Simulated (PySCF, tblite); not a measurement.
# C₆H₇I, a cluster of ions as drawn: infrared bands, interaction energy, NMR shifts, core binding energies and electronic excitations

Aim: the infrared bands, interaction energy, NMR shifts, core binding energies and electronic excitations of `C/C=C/[c+]1cc1` with `[I-]`.

Programs: tblite 0.8.0 and PySCF 2.14.0. All values are calculated, for the isolated system unless a continuum is named. Atoms count from 0, parts from 1.

### Step 1. The system as given

14 atoms, charge 0, multiplicity 1; geometry: rigid parts in contact. Parts: 1 = atoms 0–12, `C/C=C/[c+]1cc1`, charge 1; 2 = atom 13, `[I-]`, charge -1.

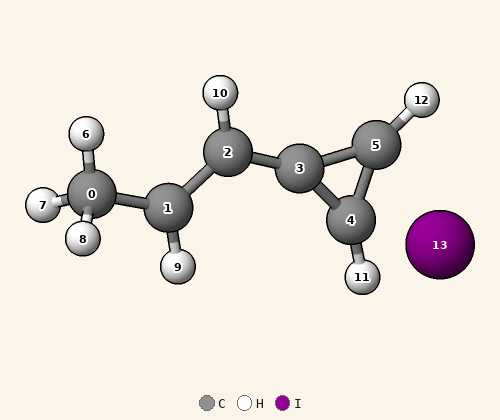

The starting geometry (carbon grey, hydrogen white, iodine purple), atoms numbered.

### Step 2. Search for minima with GFN2-xTB

The job: settings as JSON, then the geometry in Å.

```
{"job": {"kind": "dock", "xc": "GFN2-xTB", "basis": "xTB"}, "charge": 0, "multiplicity": 1, "parts": [{"atoms": "0-12", "charge": 1, "multiplicity": 1}, {"atoms": "13-13", "charge": -1, "multiplicity": 1}]}
C      2.380613     0.063017    -0.257088
C      0.952621     0.338686    -0.234908
C      0.007674    -0.529405     0.229126
C     -1.337909    -0.214989     0.222339
C     -2.406366     0.659432    -0.053727
C     -2.678053    -0.547832     0.493622
H      2.631563    -0.915998     0.140904
H      2.754911     0.156240    -1.280316
H      2.913729     0.839548     0.298265
H      0.633295     1.302761    -0.615767
H      0.297020    -1.497653     0.617021
H     -2.758561     1.595256    -0.424427
H     -3.390536    -1.249063     0.864956
I     -2.604179     1.286599     2.589787
```

Level: GFN2-xTB search for minima from random contacts, gas phase.

On the command line:

```sh
> OMP_NUM_THREADS=1 python cluster_run.py task.json out
```

This one command runs all jobs of the session in turn.

What it wrote:

```text
step      E/eV     max force
  0    -545.86109    1.598
  1    -545.96514    1.331
  2    -546.07135    1.614
  3    -546.19877    1.799
  4    -546.28059    1.318
  5    -546.43509    1.317
  6    -546.60072    1.471
  7    -546.80960    1.472
  8    -546.93966    1.672
  9    -547.07048    1.457
 10    -547.15062    0.812
 11    -547.19608    0.804
 12    -547.23060    0.583
 13    -547.25861    0.601
 14    -547.29926    0.630
 15    -547.32610    0.591
 16    -547.35146    0.311
 17    -547.36256    0.293
 18    -547.36832    0.206
 19    -547.37130    0.159
 20    -547.37372    0.138
 21    -547.37559    0.109
 22    -547.37723    0.100
 23    -547.37875    0.104
 24    -547.38021    0.130
 25    -547.38166    0.110
 26    -547.38330    0.105
 27    -547.38522    0.143
 28    -547.38735    0.148
 29    -547.38956    0.155
 30    -547.39184    0.103
 31    -547.39421    0.110
 32    -547.39646    0.123
 33    -547.39838    0.124
 34    -547.40016    0.105
 35    -547.40184    0.120
 36    -547.40335    0.113
 37    -547.40472    0.090
 38    -547.40607    0.100
 39    -547.40773    0.127
 40    -547.41005    0.161
 41    -547.41265    0.148
 42    -547.41480    0.130
 43    -547.41647    0.118
 44    -547.41772    0.116
 45    -547.41881    0.115
 46    -547.42001    0.084
 47    -547.42111    0.094
 48    -547.42188    0.068
 49    -547.42236    0.055
 50    -547.42262    0.041
 51    -547.42278    0.030
 52    -547.42297    0.033
 53    -547.42319    0.046
 54    -547.42343    0.045
 55    -547.42367    0.049
 56    -547.42399    0.052
 57    -547.42446    0.058
 58    -547.42510    0.064
 59    -547.42570    0.060
 60    -547.42612    0.064
 61    -547.42650    0.060
 62    -547.42707    0.063
 63    -547.42797    0.080
 64    -547.42907    0.087
 65    -547.43006    0.075
 66    -547.43079    0.064
 67    -547.43134    0.062
 68    -547.43187    0.052
 69    -547.43227    0.042
 70    -547.43237    0.032
 71    -547.43256    0.030
 72    -547.43265    0.025
 73    -547.43280    0.023
 74    -547.43288    0.026
 75    -547.43303    0.029
 76    -547.43312    0.028
 77    -547.43322    0.028
 78    -547.43334    0.029
 79    -547.43345    0.025
 80    -547.43354    0.026
 81    -547.43360    0.022
 82    -547.43364    0.020
 83    -547.43369    0.023
 84    -547.43375    0.021
 85    -547.43381    0.022
 86    -547.43389    0.023
 87    -547.43400    0.032
 88    -547.43419    0.041
 89    -547.43442    0.037
 90    -547.43462    0.029
 91    -547.43474    0.029
 92    -547.43481    0.028
 93    -547.43487    0.029
 94    -547.43493    0.022
 95    -547.43496    0.012

distinct minima (kcal/mol above the lowest): 0.00 1.08
binding energy -133.781 kcal/mol
```

Relaxation path:

| step | energy from step 0 (eV) | largest force (eV/Å) |
| --- | --- | --- |
| 0 | 0.0000 | 1.5979 |
| 4 | -0.4195 | 1.3183 |
| 8 | -1.0786 | 1.6724 |
| 12 | -1.3695 | 0.5828 |
| 16 | -1.4904 | 0.3117 |
| 20 | -1.5126 | 0.1390 |
| 24 | -1.5191 | 0.1298 |
| 28 | -1.5263 | 0.1477 |
| 32 | -1.5354 | 0.1233 |
| 36 | -1.5423 | 0.1127 |
| 40 | -1.5490 | 0.1612 |
| 44 | -1.5566 | 0.1162 |
| 48 | -1.5608 | 0.0680 |
| 52 | -1.5619 | 0.0338 |
| 56 | -1.5629 | 0.0513 |
| 60 | -1.5650 | 0.0641 |
| 64 | -1.5680 | 0.0872 |
| 68 | -1.5708 | 0.0515 |
| 72 | -1.5716 | 0.0250 |
| 76 | -1.5720 | 0.0278 |
| 80 | -1.5725 | 0.0260 |
| 84 | -1.5727 | 0.0205 |
| 88 | -1.5731 | 0.0406 |
| 92 | -1.5737 | 0.0279 |
| 95 | -1.5739 | 0.0126 |

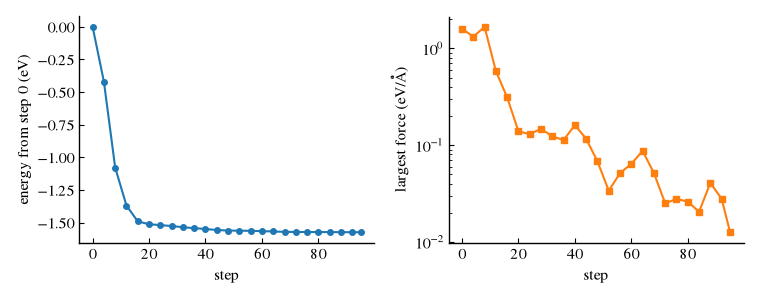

Energy and force, step by step.

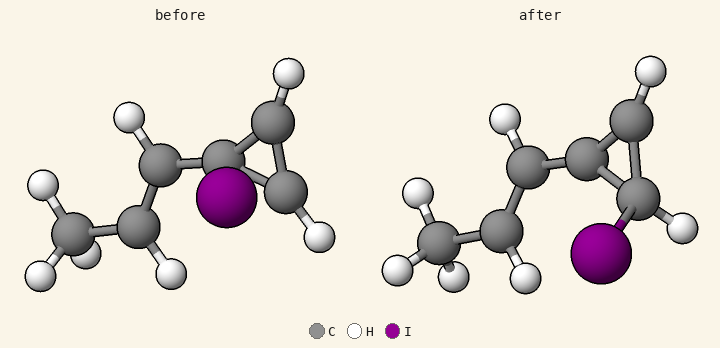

Before and after, at one scale.

Distances of close pairs at the start and the end, largest changes first:

| bond | before (Å) | after (Å) | change (Å) |
| --- | --- | --- | --- |
| C4–I13 | 2.724 | 2.189 | -0.535 |
| C4–C5 | 1.353 | 1.473 | +0.120 |
| C3–C5 | 1.407 | 1.318 | -0.089 |
| C3–C4 | 1.408 | 1.481 | +0.073 |
| C2–C3 | 1.382 | 1.415 | +0.033 |
| C0–C1 | 1.455 | 1.484 | +0.029 |
| C1–C2 | 1.364 | 1.337 | -0.027 |
| C4–H11 | 1.066 | 1.079 | +0.013 |

Bonds that formed: C4–I13.

Contacts between the parts in the structure taken on (a selection, picked against the atoms' radii; other short pairs can be missing):

| atoms | distance (Å) | kind (by distance and angle) | angle (°) |
| --- | --- | --- | --- |
| C4···I13 | 2.19 | bonding distance | – |

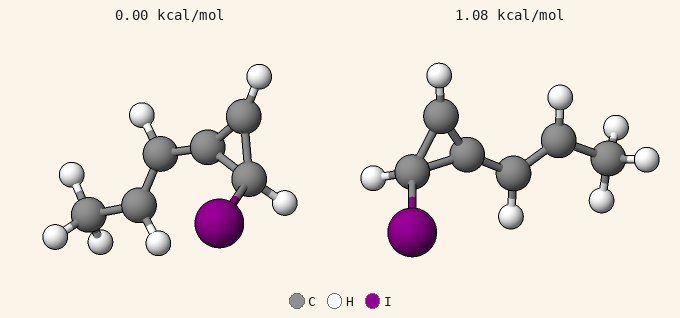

The minima found from 4 starts, with xTB energies counted from the lowest.

### Step 3. Infrared spectrum: GFN2-xTB

The job: settings as JSON, then the geometry in Å.

```
{"job": {"kind": "ir", "xc": "GFN2-xTB", "basis": "xTB"}, "charge": 0, "multiplicity": 1, "parts": [{"atoms": "0-12", "charge": 1, "multiplicity": 1}, {"atoms": "13-13", "charge": -1, "multiplicity": 1}]}
C      2.346411     0.115753    -0.240134
C      0.887274     0.333987    -0.082414
C     -0.009591    -0.639117     0.108943
C     -1.387048    -0.369491     0.289302
C     -2.385091     0.722243     0.359424
C     -2.627882    -0.715257     0.569189
H      2.598350    -0.941121    -0.195305
H      2.685791     0.522983    -1.193100
H      2.886503     0.642704     0.547043
H      0.555952     1.364351    -0.112761
H      0.292242    -1.677851     0.154008
H     -2.739091     1.264108    -0.504465
H     -3.354803    -1.441830     0.834127
I     -2.353194     2.105136     2.055930
```

With the program's defaults for keys left out, this is: GFN2-xTB harmonic vibrations, gas phase.

What it wrote:

```text
mode    cm-1     km/mol
  1      50.5      1.18
  2     103.2      1.23
  3     144.7      0.80
  4     176.9      0.88
  5     204.7      1.49
  6     280.5      0.97
  7     366.1      0.80
  8     438.6      0.86
  9     508.0      1.52
 10     543.5      4.07
 11     669.8     22.96
 12     750.6      1.55
 13     802.8      1.00
 14     926.8      3.71
 15     960.6      2.34
 16     975.7     33.21
 17     983.4     20.89
 18    1024.3      0.67
 19    1124.4     77.59
 20    1147.6     19.25
 21    1172.2    121.98
 22    1220.0     78.78
 23    1252.0      4.01
 24    1280.9      0.28
 25    1398.2     10.76
 26    1465.5      6.17
 27    1473.0     20.38
 28    1658.0     59.94
 29    1834.3     18.63
 30    2992.5     15.71
 31    3009.0     17.15
 32    3032.6     37.38
 33    3040.6      8.28
 34    3049.9      5.14
 35    3065.8     79.24
 36    3244.0      1.21
```

The strongest bands and the atoms that carry them:

| cm⁻¹ | km/mol | atoms |
| --- | --- | --- |
| 1124 | 77.6 | C1 24 %, C4 17 %, C0 16 %, H6 15 % |
| 1172 | 122.0 | C3 25 %, C4 22 %, H11 18 %, C5 15 % |
| 1220 | 78.8 | H11 76 % |
| 1658 | 59.9 | C1 51 %, C2 41 % |
| 3033 | 37.4 | H11 92 % |
| 3066 | 79.2 | H9 68 %, H10 17 % |

Strongest bands of the parts alone (cm⁻¹, km/mol): part 1: 1331 (376), 1434 (369), 1563 (444).

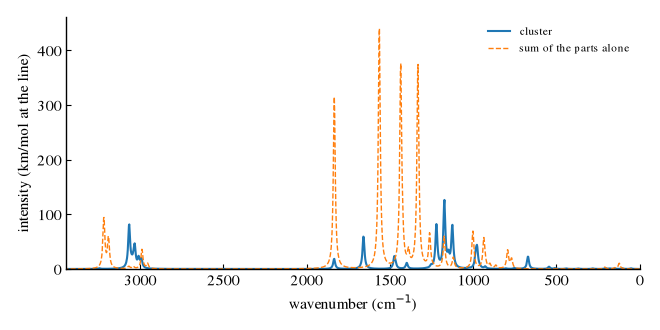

Infrared spectrum, unscaled, lines 14 cm⁻¹ wide, with the parts alone dashed.

On forming the cluster at 298.15 K and 1 atm (harmonic, kcal/mol): zero-point energy +1.67, all enthalpy terms beyond the electronic energy +1.11, −TΔS +8.41.

### Step 4. Counterpoise and decomposition: PBE0-D3(BJ)/def2-SVPD

Same as in step 3 but for these lines:

```diff
@@ -1,2 +1,2 @@
-{"job": {"kind": "ir", "xc": "GFN2-xTB", "basis": "xTB"}, "charge": 0, "multiplicity": 1, "parts": [{"atoms": "0-12", "charge": 1, "multiplicity": 1}, {"atoms": "13-13", "charge": -1, "multiplicity": 1}]}
+{"job": {"kind": "inter", "xc": "PBE0", "basis": "def2-SVPD", "disp": "d3bj", "pairs": false}, "charge": 0, "multiplicity": 1, "parts": [{"atoms": "0-12", "charge": 1, "multiplicity": 1}, {"atoms": "13-13", "charge": -1, "multiplicity": 1}]}
 C      2.346411     0.115753    -0.240134
```

With the program's defaults for keys left out, this is: PBE0-D3(BJ)/def2-SVPD interaction energy, counterpoise and uncorrected, gas phase.

What it wrote:

```text
part 1, own basis, geometry of the cluster
coarse grid: 10856 points
cycle   1  E = -231.9185001852  dE =  1.102e+00  |g| = 2.982e-01  |ddm| = 5.784e+00
cycle   2  E = -231.8736103035  dE =  4.489e-02  |g| = 4.861e-01  |ddm| = 1.571e+00
cycle   3  E = -231.9455658708  dE = -7.196e-02  |g| = 1.104e-01  |ddm| = 9.158e-01
cycle   4  E = -231.9483441195  dE = -2.778e-03  |g| = 4.869e-02  |ddm| = 2.306e-01
cycle   5  E = -231.9488822438  dE = -5.381e-04  |g| = 1.880e-02  |ddm| = 1.027e-01
cycle   6  E = -231.9489708024  dE = -8.856e-05  |g| = 3.546e-03  |ddm| = 3.372e-02
cycle   7  E = -231.9489740038  dE = -3.201e-06  |g| = 1.348e-03  |ddm| = 8.692e-03
final grid: 104856 points
cycle   8  E = -231.9862235485  dE = -2.600e-05  |g| = 5.806e-03  |ddm| = 9.621e-02
cycle   9  E = -231.9862228440  dE =  7.045e-07  |g| = 6.110e-03  |ddm| = 2.408e-02
cycle  10  E = -231.9862327721  dE = -9.928e-06  |g| = 1.353e-03  |ddm| = 1.279e-02
cycle  11  E = -231.9862332570  dE = -4.849e-07  |g| = 3.164e-04  |ddm| = 2.695e-03
cycle  12  E = -231.9862332804  dE = -2.342e-08  |g| = 1.093e-04  |ddm| = 6.939e-04
cycle  13  E = -231.9862332836  dE = -3.178e-09  |g| = 2.212e-05  |ddm| = 2.457e-04
cycle  14  E = -231.9862332837  dE = -1.177e-10  |g| = 6.914e-06  |ddm| = 5.750e-05
converged SCF energy = -231.9862332837

part 2, own basis, geometry of the cluster
coarse grid: 8032 points
cycle   1  E = -296.3372574841  dE = -2.998e+01  |g| = 2.879e+00  |ddm| = 8.341e+00
cycle   2  E = -294.9257558414  dE =  1.412e+00  |g| = 2.703e+00  |ddm| = 7.934e+00
cycle   3  E = -297.6191194704  dE = -2.693e+00  |g| = 6.809e-01  |ddm| = 5.356e+00
cycle   4  E = -297.8043206338  dE = -1.852e-01  |g| = 1.149e-01  |ddm| = 1.724e+00
cycle   5  E = -297.8073932697  dE = -3.073e-03  |g| = 2.764e-02  |ddm| = 1.466e-01
cycle   6  E = -297.8077160543  dE = -3.228e-04  |g| = 1.481e-03  |ddm| = 5.316e-02
cycle   7  E = -297.8077168536  dE = -7.993e-07  |g| = 6.756e-05  |ddm| = 2.790e-03
final grid: 14048 points
cycle   8  E = -297.8077167028  dE = -1.798e-09  |g| = 7.810e-05  |ddm| = 3.183e-04
cycle   9  E = -297.8077167030  dE = -2.518e-10  |g| = 7.594e-05  |ddm| = 2.715e-04
cycle  10  E = -297.8077167047  dE = -1.639e-09  |g| = 1.044e-06  |ddm| = 1.241e-04
cycle  11  E = -297.8077167047  dE = -6.253e-13  |g| = 3.193e-07  |ddm| = 3.141e-06
converged SCF energy = -297.8077167047

part 1, own basis, relaxed alone
coarse grid: 10856 points
cycle   1  E = -231.9871234260  dE =  1.158e+00  |g| = 2.646e-01  |ddm| = 6.547e+00
cycle   2  E = -231.9837945738  dE =  3.329e-03  |g| = 2.933e-01  |ddm| = 1.297e+00
cycle   3  E = -232.0077705784  dE = -2.398e-02  |g| = 6.229e-02  |ddm| = 5.974e-01
cycle   4  E = -232.0085463516  dE = -7.758e-04  |g| = 3.480e-02  |ddm| = 1.463e-01
cycle   5  E = -232.0088478802  dE = -3.015e-04  |g| = 6.506e-03  |ddm| = 6.104e-02
cycle   6  E = -232.0088577402  dE = -9.860e-06  |g| = 2.379e-03  |ddm| = 1.600e-02
final grid: 104856 points
cycle   7  E = -232.0446367275  dE = -2.264e-05  |g| = 6.616e-03  |ddm| = 9.752e-02
cycle   8  E = -232.0446327199  dE =  4.008e-06  |g| = 7.693e-03  |ddm| = 3.096e-02
cycle   9  E = -232.0446488486  dE = -1.613e-05  |g| = 1.329e-03  |ddm| = 1.720e-02
cycle  10  E = -232.0446493009  dE = -4.523e-07  |g| = 1.401e-04  |ddm| = 2.716e-03
cycle  11  E = -232.0446493032  dE = -2.305e-09  |g| = 1.047e-04  |ddm| = 4.870e-04
cycle  12  E = -232.0446493063  dE = -3.145e-09  |g| = 1.334e-05  |ddm| = 1.979e-04
cycle  13  E = -232.0446493064  dE = -3.911e-11  |g| = 5.316e-06  |ddm| = 3.533e-05
converged SCF energy = -232.0446493064

part 2, own basis, relaxed alone: E = -297.8077167047 (as before)

cluster
final grid: 118896 points
cycle   1  E = -529.9296751482  dE = -1.498e-01  |g| = 4.997e-01  |ddm| = 3.572e+00
cycle   2  E = -529.8397659573  dE =  8.991e-02  |g| = 7.344e-01  |ddm| = 2.322e+00
cycle   3  E = -530.0272355062  dE = -1.875e-01  |g| = 8.559e-02  |ddm| = 1.389e+00
cycle   4  E = -530.0288053327  dE = -1.570e-03  |g| = 5.469e-02  |ddm| = 2.722e-01
cycle   5  E = -530.0295521464  dE = -7.468e-04  |g| = 1.859e-02  |ddm| = 1.212e-01
cycle   6  E = -530.0296464689  dE = -9.432e-05  |g| = 5.022e-03  |ddm| = 4.317e-02
cycle   7  E = -530.0296528898  dE = -6.421e-06  |g| = 1.546e-03  |ddm| = 1.123e-02
cycle   8  E = -530.0296535084  dE = -6.186e-07  |g| = 5.050e-04  |ddm| = 3.912e-03
cycle   9  E = -530.0296535701  dE = -6.178e-08  |g| = 2.390e-04  |ddm| = 1.490e-03
cycle  10  E = -530.0296535854  dE = -1.525e-08  |g| = 5.376e-05  |ddm| = 5.673e-04
cycle  11  E = -530.0296535861  dE = -7.549e-10  |g| = 9.666e-06  |ddm| = 1.341e-04
converged SCF energy = -530.0296535861

part 1 in the basis of the cluster
final grid: 118896 points
cycle   1  E = -231.9870457954  dE = -8.138e-04  |g| = 1.792e-03  |ddm| = 1.557e+00
cycle   2  E = -231.9870472114  dE = -1.416e-06  |g| = 5.545e-04  |ddm| = 6.463e-02
cycle   3  E = -231.9870471402  dE =  7.120e-08  |g| = 7.377e-04  |ddm| = 3.557e-03
cycle   4  E = -231.9870473015  dE = -1.613e-07  |g| = 1.357e-04  |ddm| = 1.459e-03
cycle   5  E = -231.9870473059  dE = -4.333e-09  |g| = 4.582e-05  |ddm| = 2.814e-04
cycle   6  E = -231.9870473064  dE = -5.325e-10  |g| = 1.138e-05  |ddm| = 9.992e-05
converged SCF energy = -231.9870473064

part 2 in the basis of the cluster
final grid: 118896 points
cycle   1  E = -297.8070739137  dE = -2.231e-04  |g| = 3.723e-03  |ddm| = 5.345e-01
cycle   2  E = -297.8070759238  dE = -2.010e-06  |g| = 3.588e-03  |ddm| = 2.502e-02
cycle   3  E = -297.8070800941  dE = -4.170e-06  |g| = 2.107e-04  |ddm| = 7.659e-03
cycle   4  E = -297.8070801017  dE = -7.632e-09  |g| = 4.675e-05  |ddm| = 1.220e-03
cycle   5  E = -297.8070801027  dE = -9.451e-10  |g| = 9.152e-06  |ddm| = 3.484e-04
converged SCF energy = -297.8070801027

Interaction energy (kcal/mol)
  counterpoise     -150.048
  uncorrected      -150.703
  dispersion part    -2.253
  deformation        36.615
  binding          -113.432

Decomposition of the uncorrected value (kcal/mol)
  electrostatic    -168.572
  Pauli             176.858
  orbital          -156.737
  dispersion         -2.253

Charge of each part in the cluster: 0.425 -0.425
```

Run time: 99 s. Hardware: 1 thread of Arm Neoverse N1, shared host; peak memory 0.65 GiB.

Contacts at this geometry (a selection, picked against the atoms' radii; other short pairs can be missing):

| atoms | distance (Å) | kind (by distance and angle) | angle (°) |
| --- | --- | --- | --- |
| C4···I13 | 2.19 | bonding distance | – |

The decomposition goes in steps from the parts' own densities: electrostatics between them unchanged, then the rise on making their orbitals orthogonal (called Pauli here; it holds the exchange-correlation between the parts too, so it can be small or negative at long range), then orbital relaxation, then the dispersion term. Charges of the parts share the cluster's density out in proportion to the parts' own densities.

The SCF energies in the log hold no dispersion term; the tabulated energies do.

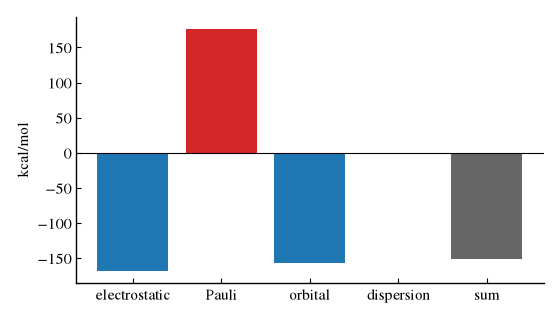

The terms of the uncorrected interaction energy.

The parts:

| part | SMILES | deformation (kcal/mol) | HOMO alone (eV) | charge in the cluster (e) |
| --- | --- | --- | --- | --- |
| 1 | C/C=C/[c+]1cc1 | 36.62 | -12.98 | 0.425 |
| 2 | [I-] | 0.00 | -1.13 | -0.425 |

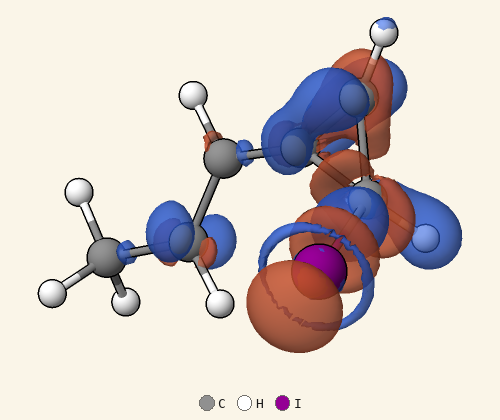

Density of the cluster less that of its parts, at ±0.05 e/Å³ (gain blue, loss red).

At this geometry C4 and I13 of different parts are bonded (2.19 Å), so this energy is mostly that of cutting a chemical bond between strained fragments, not an intermolecular interaction.

(Continued in part 2 of 4.)
